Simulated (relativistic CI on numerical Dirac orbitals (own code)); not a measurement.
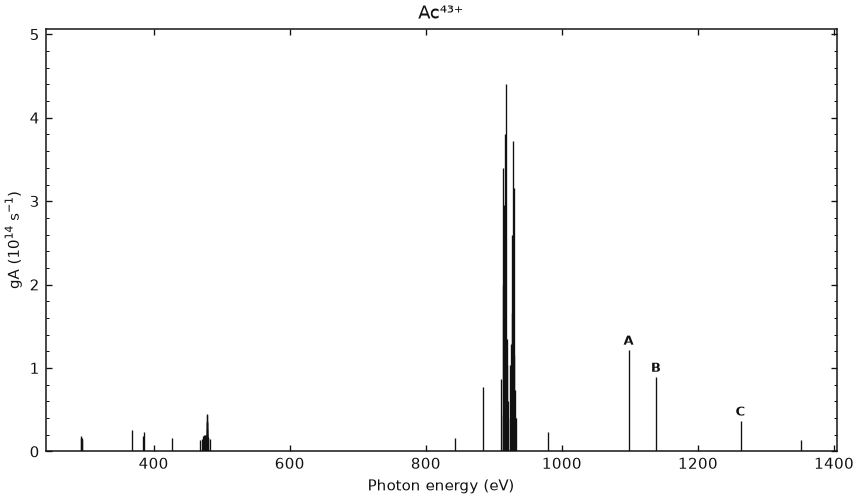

Figure 1. The stronger electric dipole lines (weighted rates gA) for Ac⁴³⁺. A: 4s² 4p⁶ 4d⁹ 5f [(4d₅/₂)⁵ 5f₇/₂] J = 1 → 4s² 4p⁶ 4d¹⁰ ¹S₀, 1098 eV, gA = 1.2×10¹⁴ s⁻¹; B: 4s² 4p⁶ 4d⁹ 5f [(4d₃/₂)³ 5f₅/₂] J = 1 → 4s² 4p⁶ 4d¹⁰ ¹S₀, 1138 eV, gA = 9.0×10¹³ s⁻¹; C: 4s² 4p⁵ 4d¹⁰ 5d [(4p₃/₂)³ 5d₅/₂] J = 1 → 4s² 4p⁶ 4d¹⁰ ¹S₀, 1263 eV, gA = 3.7×10¹³ s⁻¹. The strongest lettered line, A, lies in the soft X-ray region.

## Ac⁴³⁺: relativistic CI calculation

- system: Ac⁴³⁺.
- method: Dirac-Coulomb-Breit CI, KLI orbitals of one mean potential, model QED (radiative potential, 1s self-energy scaled to tabulated hydrogen-like ionisation energies) (relativistic CI on numerical Dirac orbitals, in-house)

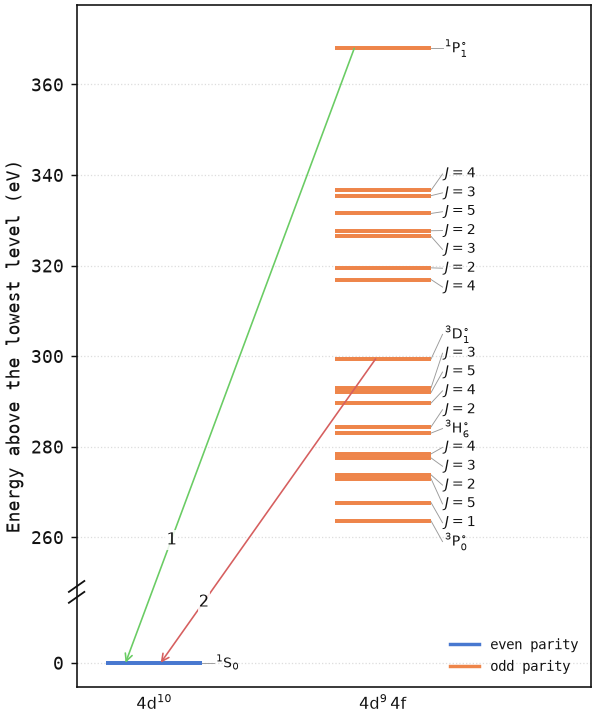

Figure 2. Levels of Ac⁴³⁺ (actinium, Z = 89) with 2 numbered transitions. Rates are at computed energies, in the length gauge.

| No. | Upper | Lower | Type | λ (vacuum) | A (s⁻¹) |
| --- | --- | --- | --- | --- | --- |
| 1 | 4d⁹ 4f ¹P°₁ | 4d¹⁰ ¹S₀ | E1 | 3.369 nm | 8.7×10¹² |
| 2 | 4d⁹ 4f ³D°₁ | 4d¹⁰ ¹S₀ | E1 | 4.142 nm | 3.3×10¹¹ |

Line 1 has the largest rate; it falls in the soft X-ray region.

Input and output of the run follow.

**Input file**
```
atom Ac  Z=89  charge=43  electrons=46
nucleus A=227  rms_radius_fm=5.6697
hamiltonian dirac-coulomb  breit=on  qed=on  c_scale=1
orbitals kli  potential=mean
slater_scale 1
correlation none
mixing on
configurations
  [Kr] 4d10
  [Kr] 4d9 4f
  [Ar] 3d10 4s2 4p5 4d10 4f
  [Ar] 3d10 4s 4p6 4d10 4f
  [Kr] 4d9 5s
  [Kr] 4d9 5p
  [Kr] 4d9 5d
  [Ar] 3d10 4s2 4p5 4d10 5s
  [Kr] 4d9 5f
  [Ar] 3d10 4s2 4p5 4d10 5p
  [Kr] 4d9 5g
  [Kr] 4d9 6s
  [Ar] 3d10 4s2 4p5 4d10 5d
  [Ar] 3d10 4s 4p6 4d10 5s
  [Kr] 4d9 6p
  [Kr] 4d9 6d
  [Ar] 3d10 4s2 4p5 4d10 5f
  [Ar] 3d10 4p6 4d10 4f2
  [Ar] 3d10 4p6 4d9 4f3
  [Ar] 3d10 4p5 4d10 4f3
  [Ar] 3d10 4p6 4d9 4f2 5s
  [Ar] 3d10 4p6 4d9 4f2 5p
  [Ar] 3d10 4p6 4d9 4f2 5d
end
```

Launched within a batch (the task file carries these settings):
```bash
python <driver script> task.json out
```

The program writes its results to a structured record and prints no log; tables and figures of this report are taken from that record.

**The lowest 20 levels**

```csv
Configuration,Level,E (eV),LS purity (%),Landé g,Lifetime (s; – stable or not computed)
4d¹⁰,¹S₀,0,100,–,–
4d⁹ 4f,³P°₀,263.6,100,–,–
4d⁹ 4f,[(4d₅/₂)⁵ 4f₅/₂] J = 1,267.6,77,1.260,1.0×10⁻⁷
4d⁹ 4f,[(4d₅/₂)⁵ 4f₅/₂] J = 5,272.9,56,1.020,–
4d⁹ 4f,[(4d₅/₂)⁵ 4f₅/₂] J = 2,273.7,53,1.124,1.1×10⁻⁴
4d⁹ 4f,[(4d₅/₂)⁵ 4f₅/₂] J = 3,277.5,57,1.071,3.0×10⁻³
4d⁹ 4f,[(4d₅/₂)⁵ 4f₅/₂] J = 4,278.4,49,1.022,2.1×10⁻³
4d⁹ 4f,³H°₆,283.0,100,1.161,1.5×10⁻⁴
4d⁹ 4f,[(4d₅/₂)⁵ 4f₇/₂] J = 2,284.4,51,1.087,5.6×10⁻⁶
4d⁹ 4f,[(4d₅/₂)⁵ 4f₇/₂] J = 4,289.6,65,1.151,8.1×10⁻⁵
4d⁹ 4f,[(4d₅/₂)⁵ 4f₇/₂] J = 5,292.0,80,1.156,5.8×10⁻⁵
4d⁹ 4f,[(4d₅/₂)⁵ 4f₇/₂] J = 3,293.0,46,1.117,3.2×10⁻⁵
4d⁹ 4f,³D°₁,299.4,72,0.747,3.0×10⁻¹²
4d⁹ 4f,[(4d₃/₂)³ 4f₅/₂] J = 4,316.9,80,0.836,1.4×10⁻⁶
4d⁹ 4f,[(4d₃/₂)³ 4f₅/₂] J = 2,319.5,44,0.905,1.3×10⁻⁶
4d⁹ 4f,[(4d₃/₂)³ 4f₅/₂] J = 3,326.4,70,0.823,1.2×10⁻⁶
4d⁹ 4f,[(4d₃/₂)³ 4f₇/₂] J = 2,327.7,46,1.195,1.5×10⁻⁶
4d⁹ 4f,[(4d₃/₂)³ 4f₇/₂] J = 5,331.5,42,1.040,1.2×10⁻⁶
4d⁹ 4f,[(4d₃/₂)³ 4f₇/₂] J = 3,335.4,37,1.132,1.2×10⁻⁶
4d⁹ 4f,[(4d₃/₂)³ 4f₇/₂] J = 4,336.6,47,1.067,1.3×10⁻⁶
```

**Results in brief**

- outcome: converged
- lowest level: 4s² 4p⁶ 4d¹⁰ ¹S₀
- first excited level: 4s² 4p⁶ 4d⁹ 4f ³P°₀, 2,125,835 cm⁻¹
- levels computed: 2658
- SCF iterations: 10
- hardware: 1 thread of Arm Neoverse V1, 24 GiB of memory available, shared host
- wall time: 3.1 s

**Notes**

Limits: only a limited list of configurations is included, so lower levels can be missing; only lines among the lowest 400 of 2658 levels are drawn.
